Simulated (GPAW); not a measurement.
# The basis that the transmission of a Re chain with a P atom bridging one bond needs

Wanted: the zero-bias transmission of a Re chain with a P atom bridging one bond on a ladder of levels, with run times.

Calculated with GPAW 26.7.0; GPAW LCAO, PAW setups; Landauer transmission from Green's functions with principal layers (ASE), zero bias.

### 1. The structure

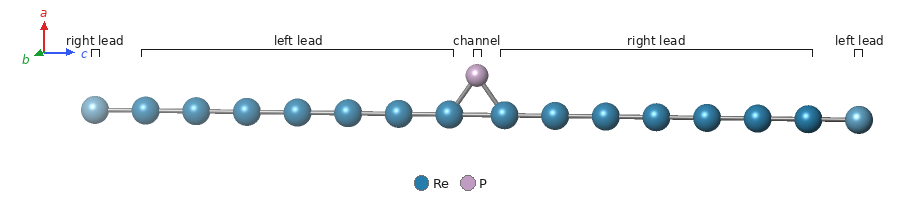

The cell as given, from the side, with the c axis across the page (rhenium blue, phosphorus pink). Some periodic images of atoms are drawn too.

The cell holds 15 atoms: 14 Re and 1 P. Cell: a = 9.000 Å, b = 9.000 Å, c = 31.700 Å, α = 90.0°, β = 90.0°, γ = 90.0°. Regions: left lead, 7 atoms (7 Re); channel, 1 atom (1 P); right lead, 7 atoms (7 Re). Vacuum lies along a and b. The structure is stacked along c, and the current runs across the ab planes.

### 2. Double-zeta polarised basis

Localised orbitals split the wire into layers that couple to their neighbours alone, which is what the Green's function method needs; double zeta with polarisation is the usual level for numbers.

run.py

```python
import json
import numpy as np
from ase import Atoms
from ase.transport.calculators import TransportCalculator
from gpaw import GPAW, FermiDirac
from gpaw.lcao.tools import get_lcao_hamiltonian
from scipy.linalg import eigh

# The junction with lead layers at both ends, along the third cell vector
device = Atoms(
    ['Re', 'Re', 'Re', 'Re', 'Re', 'Re', 'Re', 'P', 'Re', 'Re', 'Re', 'Re', 'Re', 'Re', 'Re'],
    positions=[
        [4.50000, 4.50000, 1.12500],
        [4.50000, 4.50000, 3.37500],
        [4.50000, 4.50000, 5.62500],
        [4.50000, 4.50000, 7.87500],
        [4.50000, 4.50000, 10.12500],
        [4.50000, 4.50000, 12.37500],
        [4.50000, 4.50000, 14.62500],
        [6.22890, 4.50000, 15.85000],
        [4.50000, 4.50000, 17.07500],
        [4.50000, 4.50000, 19.32500],
        [4.50000, 4.50000, 21.57500],
        [4.50000, 4.50000, 23.82500],
        [4.50000, 4.50000, 26.07500],
        [4.50000, 4.50000, 28.32500],
        [4.50000, 4.50000, 30.57500]],
    cell=[[9.0, 0.0, 0.0], [0.0, 9.0, 0.0], [0.0, 0.0, 31.7]],
    pbc=True)

# One principal layer of the lead: the first 5 atoms of the device
lead = Atoms(
    ['Re', 'Re', 'Re', 'Re', 'Re'],
    positions=[
        [4.50000, 4.50000, 1.12500],
        [4.50000, 4.50000, 3.37500],
        [4.50000, 4.50000, 5.62500],
        [4.50000, 4.50000, 7.87500],
        [4.50000, 4.50000, 10.12500]],
    cell=[[9.0, 0.0, 0.0], [0.0, 9.0, 0.0], [0.0, 0.0, 11.25]],
    pbc=True)

settings = dict(mode='lcao', basis='dzp', xc='PBE', h=0.2,
                occupations=FermiDirac(0.1), maxiter=250,
                mixer=dict(beta=0.1, nmaxold=8, weight=100.0),
                convergence=dict(density=0.0001))
energies = np.arange(-3, 3 + 1e-9, 0.075)
eta = 0.0001
n1, n2 = 1, 1
# k and -k transmit alike, so half of the mesh across the current serves
mesh = [(i, j) for i in range(n1) for j in range(n2) if (i, j) <= (-i % n1, -j % n2)]
weights = np.array([1 if (i, j) == (-i % n1, -j % n2) else 2 for i, j in mesh]) / (n1 * n2)

# [... helper functions left out ...]
fermi_lead = ground_state(lead, (1, 1, 10), 'lead.txt')
fermi_device = ground_state(device, (1, 1, 3), 'device.txt')
# [... loop over the mesh left out, but for ...]
        # Shift the lead onto the potential of the device's first layer
        shift = ((H[:, 0, 0] - H0[:, 0, 0]) / S0[0, 0]).real.mean()
# [...]
kT = 8.617333e-5 * 300
bias = [0.1, 0.2, 0.5, 1.0, 1.5, 2.0]
# [... integrals and printing left out ...]
```

The run is started by

```bash
OMP_NUM_THREADS=1 OPENBLAS_NUM_THREADS=1 python run.py
```

Log:

```text
basis functions: device 391, principal layer 135
Fermi level: lead -3.0903 eV, device -3.0518 eV; lead shifted by 0.0038 eV
largest coupling past the next layer 1.50e-06 eV, largest misfit of the first layer 0.047 eV
  E-E_F (eV)   T (one spin)  [channel counts left out]
    -3.000    2.2304e+00
    -2.925    2.2160e+00
    -2.850    2.1883e+00
    -2.775    2.1492e+00
    -2.700    2.1003e+00
    -2.625    2.0435e+00
    -2.550    1.9819e+00
    -2.475    1.9201e+00
    -2.400    2.8261e+00
    -2.325    1.9016e+00
    -2.250    1.9718e+00
    -2.175    2.0510e+00
    -2.100    2.1347e+00
    -2.025    2.2324e+00
    -1.950    2.3419e+00
    -1.875    2.4618e+00
[...]
2.475    9.7969e-01
     2.550    9.7434e-01
     2.625    9.6894e-01
     2.700    9.6406e-01
     2.775    9.6285e-01
     2.850    5.0114e-01
     2.925    9.1865e-01
     3.000    9.1519e-01
conductance at 300 K: 4.825 G0 a cell; thermopower 0.2526 uV/K
current from the zero-bias T(E) at 0.1 V: 37.379 uA
current from the zero-bias T(E) at 0.2 V: 74.73 uA
current from the zero-bias T(E) at 0.5 V: 186.32 uA
current from the zero-bias T(E) at 1.0 V: 369.15 uA
current from the zero-bias T(E) at 1.5 V: 545.51 uA
current from the zero-bias T(E) at 2.0 V: 710.82 uA
```

Elapsed: 3.8 min, on 1 thread of Arm Neoverse V1, shared host; peak memory 1.3 GiB.

This step gave:

| Item | Value |
| --- | --- |
| conductance | 4.825 G₀ |
| largest coupling past the next principal layer | 1.50e-6 eV |
| largest misfit of the first principal layer | 0.04704 eV |
| shift that aligns the lead | 0.003827 eV |
| basis functions of the junction | 391 |
| basis functions of a principal layer | 135 |
| transmission at the Fermi level (one spin) | 4.827 |

One spin. Transmission, zone mean against energy, zero at the Fermi level:

| energy (eV) | transmission, zone mean |
| --- | --- |
| -3.0000 | 2.23 |
| -2.7750 | 2.15 |
| -2.4750 | 1.92 |
| -2.4000 | 2.83 |
| -2.2500 | 1.97 |
| -2.0250 | 2.23 |
| -1.7250 | 2.72 |
| -1.5000 | 3.05 |
| -1.2750 | 3.27 |
| -0.9750 | 4.45 |
| -0.7500 | 4.62 |
| -0.5250 | 4.72 |
| -0.2250 | 4.82 |
| -0.0750 | 4.84 |
| 0.0000 | 4.83 |
| 0.2250 | 4.75 |
| 0.5250 | 4.54 |
| 0.7500 | 4.26 |
| 0.9750 | 3.78 |
| 1.2750 | 2.19 |
| 1.5000 | 1.88 |
| 1.7250 | 1.85 |
| 2.0250 | 0.865 |
| 2.2500 | 0.994 |
| 2.4750 | 0.980 |
| 2.7750 | 0.963 |
| 3.0000 | 0.915 |

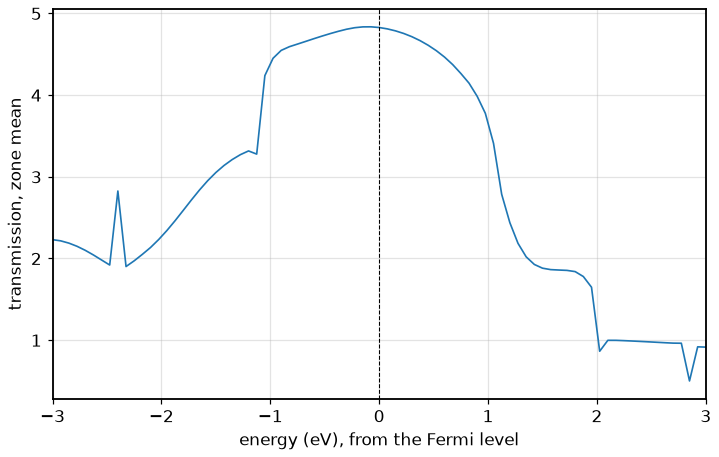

Transmission, zone mean against energy.

Not self-consistent under bias; the bias window is split evenly. Current through one cell, from the zero-bias transmission against bias:

| bias (V) | current through one cell, from the zero-bias transmission (mA) |
| --- | --- |
| 0.100 | 0.0374 |
| 0.200 | 0.0747 |
| 0.500 | 0.186 |
| 1.000 | 0.369 |
| 1.500 | 0.546 |
| 2.000 | 0.711 |

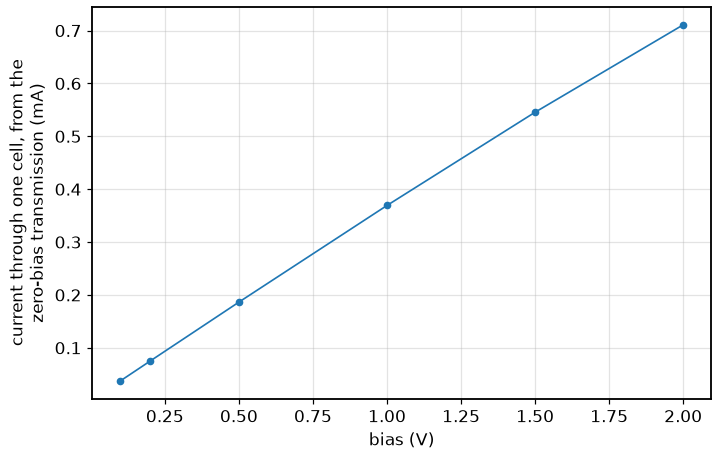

Current through one cell, from the zero-bias transmission against bias.

Transmission of the three most open eigenchannels against energy, zero at the Fermi level:

| energy (eV) | channel 1 | channel 2 | channel 3 |
| --- | --- | --- | --- |
| -3.000 | 0.958 | 0.685 | 0.587 |
| -2.475 | 0.971 | 0.783 | 0.166 |
| -2.025 | 0.978 | 0.818 | 0.403 |
| -1.500 | 0.987 | 0.807 | 0.764 |
| -0.975 | 0.998 | 0.917 | 0.890 |
| -0.525 | 0.981 | 0.981 | 0.909 |
| 0.000 | 0.981 | 0.958 | 0.953 |
| 0.525 | 0.976 | 0.965 | 0.933 |
| 0.975 | 0.968 | 0.904 | 0.882 |
| 1.500 | 0.961 | 0.885 | 0.0352 |
| 2.025 | 0.865 | 2.9e-6 | 2.3e-6 |
| 2.475 | 0.980 | 2.9e-6 | 2.8e-11 |
| 3.000 | 0.915 | 2.9e-6 | 2.7e-11 |

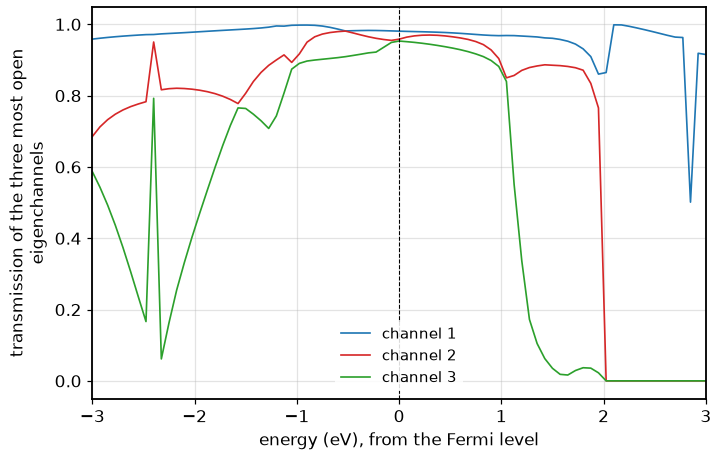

Transmission of the three most open eigenchannels against energy.

Couplings past the next layer reach 1.5e-6 eV, small enough to drop; the matrix elements of the cell's first layer differ from the bulk lead's by up to 0.047 eV. That layer keeps its own values in the calculation, and only beyond it is the lead taken as perfect. The Fermi levels of lead and junction count from different zeros of potential, one for each periodic cell; with both set to zero, the small remaining shift is what aligns them. Without spin-orbit coupling, which is large for these atoms, channel counts and T are those of the scalar-relativistic bands. By hand: G = 4.825 × 77.48 μS = 374 μS, a resistance of 2.67 kΩ; at 0.1 V a linear junction would pass 37.4 μA, and the integral over the bias window gives 37.4 μA.

### 3. GPAW, szp: basis = "szp(dzp)"

The second zeta is dropped, the polarisation orbitals stay.

run.py, as its differences from that of step 2:

```diff
@@ -42,3 +42,3 @@
 
-settings = dict(mode='lcao', basis='dzp', xc='PBE', h=0.2,
+settings = dict(mode='lcao', basis='szp(dzp)', xc='PBE', h=0.2,
                 occupations=FermiDirac(0.1), maxiter=250,
```

Log:

```text
basis functions: device 219, principal layer 75
Fermi level: lead -2.9483 eV, device -2.9460 eV; lead shifted by 0.0026 eV
largest coupling past the next layer 1.50e-06 eV, largest misfit of the first layer 0.048 eV
  E-E_F (eV)   T (one spin)  [channel counts left out]
    -3.000    2.1734e+00
    -2.925    2.1517e+00
    -2.850    2.1185e+00
    -2.775    2.0753e+00
    -2.700    2.0239e+00
    -2.625    1.9671e+00
    -2.550    1.9087e+00
    -2.475    1.8543e+00
    -2.400    1.8345e+00
    -2.325    1.8779e+00
    -2.250    1.9365e+00
    -2.175    2.0123e+00
    -2.100    2.1017e+00
    -2.025    2.2041e+00
    -1.950    2.3191e+00
    -1.875    2.4440e+00
[...]
2.475    9.8388e-01
     2.550    9.7927e-01
     2.625    9.7501e-01
     2.700    9.7263e-01
     2.775    9.8516e-01
     2.850    9.1619e-01
     2.925    9.2789e-01
     3.000    9.2269e-01
conductance at 300 K: 4.8278 G0 a cell; thermopower 0.2519 uV/K
current from the zero-bias T(E) at 0.1 V: 37.4 uA
current from the zero-bias T(E) at 0.2 V: 74.768 uA
current from the zero-bias T(E) at 0.5 V: 186.36 uA
current from the zero-bias T(E) at 1.0 V: 368.9 uA
current from the zero-bias T(E) at 1.5 V: 544.37 uA
current from the zero-bias T(E) at 2.0 V: 707.96 uA
```

The job ended after 2.1 min (1 thread; peak memory 1.2 GiB).

This step gave:

```
conductance                                 : 4.828 G₀
largest misfit of the first principal layer : 0.04834 eV
shift that aligns the lead                  : 0.002628 eV
basis functions of the junction             : 219
basis functions of a principal layer        : 75
transmission at the Fermi level (one spin)  : 4.830
```

One spin. Table of transmission, zone mean by energy, zero at the Fermi level:

| energy (eV) | transmission, zone mean |
| --- | --- |
| -3.0000 | 2.17 |
| -2.7750 | 2.08 |
| -2.4750 | 1.85 |
| -2.2500 | 1.94 |
| -2.0250 | 2.20 |
| -1.7250 | 2.70 |
| -1.5000 | 3.03 |
| -1.2750 | 3.23 |
| -0.9750 | 4.36 |
| -0.7500 | 4.59 |
| -0.5250 | 4.71 |
| -0.2250 | 4.82 |
| -0.0750 | 4.84 |
| 0.0000 | 4.83 |
| 0.2250 | 4.75 |
| 0.5250 | 4.52 |
| 0.7500 | 4.24 |
| 0.9750 | 3.76 |
| 1.2750 | 2.14 |
| 1.5000 | 1.88 |
| 1.7250 | 1.85 |
| 2.0250 | 0.945 |
| 2.2500 | 0.997 |
| 2.4750 | 0.984 |
| 2.7750 | 0.985 |
| 3.0000 | 0.923 |

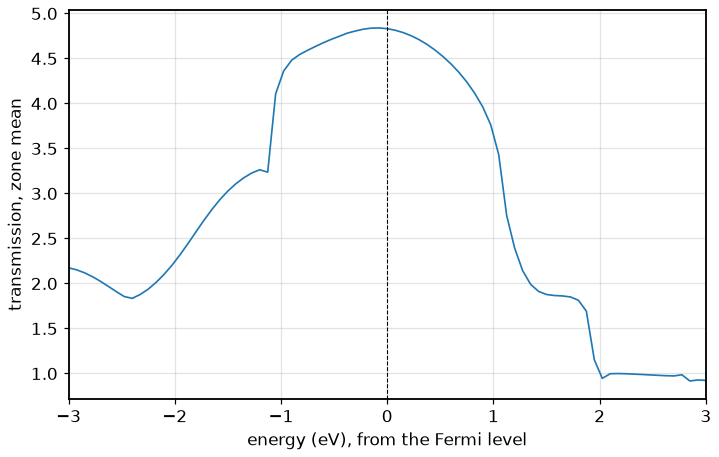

Transmission, zone mean, plotted against energy.

Not self-consistent under bias; the bias window is split evenly. The current through one cell, from the zero-bias transmission by bias:

| bias (V) | current through one cell, from the zero-bias transmission (mA) |
| --- | --- |
| 0.100 | 0.0374 |
| 0.200 | 0.0748 |
| 0.500 | 0.186 |
| 1.000 | 0.369 |
| 1.500 | 0.544 |
| 2.000 | 0.708 |

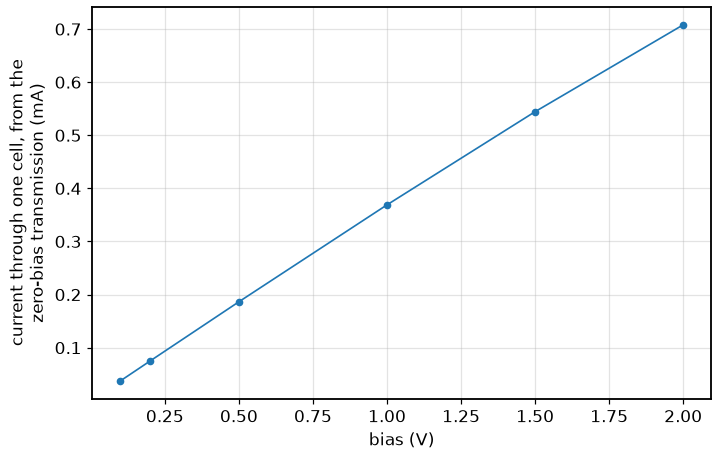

Current through one cell, from the zero-bias transmission against bias.

Table of transmission of the three most open eigenchannels by energy, zero at the Fermi level:

| energy (eV) | channel 1 | channel 2 | channel 3 |
| --- | --- | --- | --- |
| -3.0000 | 0.960 | 0.684 | 0.529 |
| -2.7750 | 0.967 | 0.737 | 0.371 |
| -2.4750 | 0.973 | 0.769 | 0.113 |
| -2.2500 | 0.976 | 0.803 | 0.155 |
| -2.0250 | 0.979 | 0.801 | 0.368 |
| -1.7250 | 0.984 | 0.778 | 0.640 |
| -1.5000 | 0.987 | 0.795 | 0.738 |
| -1.2750 | 0.993 | 0.879 | 0.680 |
| -0.9750 | 0.996 | 0.917 | 0.883 |
| -0.7500 | 0.992 | 0.972 | 0.897 |
| -0.5250 | 0.981 | 0.978 | 0.905 |
| -0.2250 | 0.982 | 0.957 | 0.932 |
| 0.0000 | 0.980 | 0.972 | 0.948 |
| 0.2250 | 0.982 | 0.978 | 0.942 |
| 0.5250 | 0.976 | 0.974 | 0.929 |
| 0.7500 | 0.969 | 0.959 | 0.916 |
| 0.9750 | 0.964 | 0.903 | 0.885 |
| 1.2750 | 0.959 | 0.886 | 0.163 |
| 1.5000 | 0.947 | 0.898 | 0.0318 |
| 1.7250 | 0.907 | 0.903 | 0.0384 |
| 2.0250 | 0.945 | 2.4e-6 | 8.1e-9 |
| 2.2500 | 0.997 | 2.4e-6 | 0 |
| 2.4750 | 0.984 | 2.5e-6 | 0 |
| 2.7750 | 0.985 | 2.5e-6 | 0 |
| 3.0000 | 0.923 | 2.6e-6 | 0 |

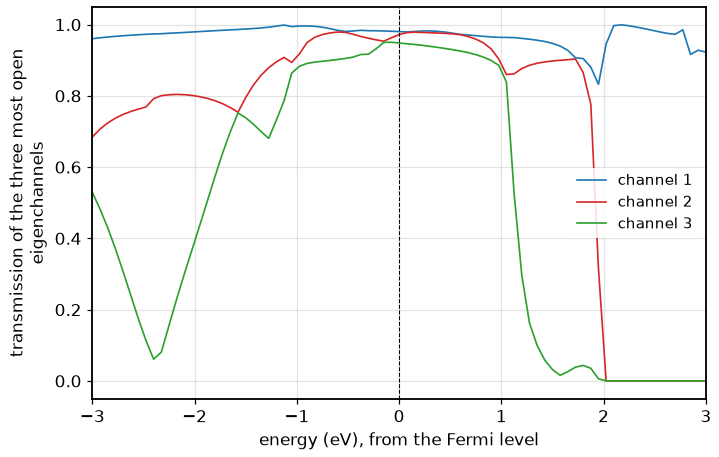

Transmission of the three most open eigenchannels, plotted against energy.

The conductance equals that of the dzp run to 0.2 %.

### 4. GPAW, sz: basis = "sz(dzp)"

One function for each valence shell of the setup, as for a first survey of a large system.

run.py, as its differences from that of step 3:

```diff
@@ -42,3 +42,3 @@
 
-settings = dict(mode='lcao', basis='szp(dzp)', xc='PBE', h=0.2,
+settings = dict(mode='lcao', basis='sz(dzp)', xc='PBE', h=0.2,
                 occupations=FermiDirac(0.1), maxiter=250,
```

Log:

```text
basis functions: device 172, principal layer 60
Fermi level: lead -2.9933 eV, device -3.0178 eV; lead shifted by 0.0055 eV
largest coupling past the next layer 1.49e-06 eV, largest misfit of the first layer 0.043 eV
  E-E_F (eV)   T (one spin)  [channel counts left out]
    -3.000    2.1051e+00
    -2.925    2.0694e+00
    -2.850    2.0278e+00
[...]
2.925    9.4801e-01
     3.000    9.4360e-01
conductance at 300 K: 4.8696 G0 a cell; thermopower 0.2941 uV/K
current from the zero-bias T(E) at 0.1 V: 37.724 uA
current from the zero-bias T(E) at 0.2 V: 75.415 uA
current from the zero-bias T(E) at 0.5 V: 187.96 uA
current from the zero-bias T(E) at 1.0 V: 372.71 uA
current from the zero-bias T(E) at 1.5 V: 551.43 uA
current from the zero-bias T(E) at 2.0 V: 718.21 uA
```

The job ended after 65 s (1 thread; peak memory 1.2 GiB).

This step gave:

- conductance: 4.870 G₀
- largest coupling past the next principal layer: 1.49e-6 eV
- largest misfit of the first principal layer: 0.04270 eV
- shift that aligns the lead: 0.005470 eV
- basis functions of the junction: 172
- basis functions of a principal layer: 60
- transmission at the Fermi level (one spin): 4.872

One spin. Transmission, zone mean against energy, zero at the Fermi level:

| energy (eV) | transmission, zone mean |
| --- | --- |
| -3.0000 | 2.11 |
| -2.7750 | 1.98 |
| -2.4750 | 1.82 |
| -2.2500 | 1.95 |
| -2.0250 | 2.26 |
| -1.7250 | 2.76 |
| -1.5000 | 3.09 |
| -1.2750 | 3.31 |
| -0.9750 | 4.46 |
| -0.7500 | 4.71 |
| -0.5250 | 4.80 |
| -0.2250 | 4.88 |
| -0.1500 | 4.88 |
| 0.0000 | 4.87 |
| 0.2250 | 4.77 |
| 0.5250 | 4.58 |
| 0.7500 | 4.30 |
| 0.9750 | 3.80 |
| 1.2750 | 2.14 |
| 1.5000 | 1.89 |
| 1.7250 | 1.89 |
| 2.0250 | 0.351 |
| 2.2500 | 0.997 |
| 2.4750 | 0.997 |
| 2.7750 | 0.997 |
| 3.0000 | 0.944 |

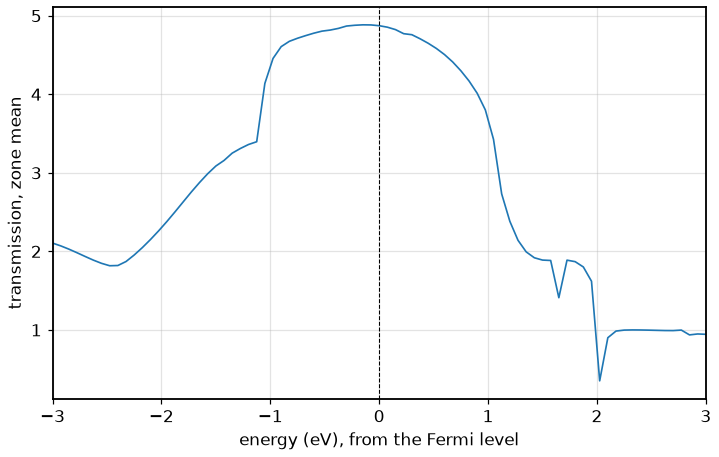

Transmission, zone mean, plotted against energy.

The conductance, 4.87 G₀, lies 0.9 % above that of the dzp run.

### 5. LDA in the dzp basis: xc = "LDA"

Back in the dzp basis, the functional changes from PBE to LDA, to set the spread between functionals beside that between bases.

run.py, as its differences from that of step 4:

```diff
@@ -42,3 +42,3 @@
 
-settings = dict(mode='lcao', basis='sz(dzp)', xc='PBE', h=0.2,
+settings = dict(mode='lcao', basis='dzp', xc='LDA', h=0.2,
                 occupations=FermiDirac(0.1), maxiter=250,
```

Log:

```text
basis functions: device 391, principal layer 135
Fermi level: lead -3.3546 eV, device -3.3140 eV; lead shifted by 0.0045 eV
largest coupling past the next layer 1.62e-06 eV, largest misfit of the first layer 0.045 eV
  E-E_F (eV)   T (one spin)  [channel counts left out]
    -3.000    2.2540e+00
    -2.925    2.2438e+00
    -2.850    2.2192e+00
[...]
2.925    9.2163e-01
     3.000    9.1902e-01
conductance at 300 K: 4.8499 G0 a cell; thermopower 0.2878 uV/K
current from the zero-bias T(E) at 0.1 V: 37.572 uA
current from the zero-bias T(E) at 0.2 V: 75.113 uA
current from the zero-bias T(E) at 0.5 V: 187.26 uA
current from the zero-bias T(E) at 1.0 V: 370.95 uA
current from the zero-bias T(E) at 1.5 V: 548.06 uA
current from the zero-bias T(E) at 2.0 V: 713.56 uA
```

It took 2.9 min on 1 thread; peak memory 1.3 GiB.

Numbers from this step:

| Property | Result |
| --- | --- |
| conductance | 4.850 G₀ |
| largest coupling past the next principal layer | 1.62e-6 eV |
| largest misfit of the first principal layer | 0.04479 eV |
| shift that aligns the lead | 0.004461 eV |
| basis functions of the junction | 391 |
| basis functions of a principal layer | 135 |
| transmission at the Fermi level (one spin) | 4.852 |

The conductance, 4.85 G₀, lies 0.5 % above that of the dzp run.

### 6. The ladder

Times are for 1 thread of Arm Neoverse V1, shared host. The series side by side:

| no. | run | conductance (G₀) | time | memory (GiB) |
| --- | --- | --- | --- | --- |
| 1 | dzp | 4.825 | 3.8 min | 1.3 |
| 2 | szp | 4.828 | 2.1 min | 1.2 |
| 3 | sz | 4.870 | 65 s | 1.2 |
| 4 | dzp LDA | 4.850 | 2.9 min | 1.3 |

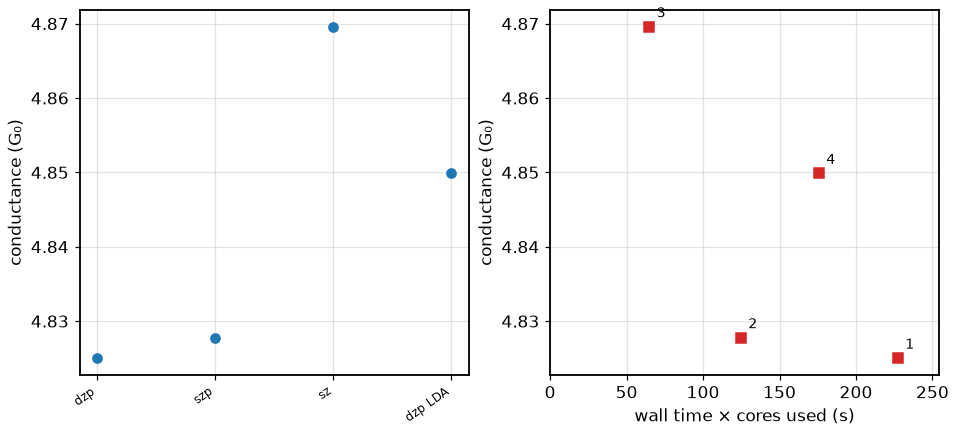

The series as plots; the last panel sets the first result against cost, with the runs numbered as in the table.

(Continued in part 2 of 2.)

[Logs are printed without paths, hosts, clocks, repeated set-up lines and the standing remarks that a program may print on its own settings, such as how far it seeks lower states.]

[Hosts, paths, dates, database ids (printed as entryN), source tags and the programs' standing remarks are cut or masked in the printed files.]
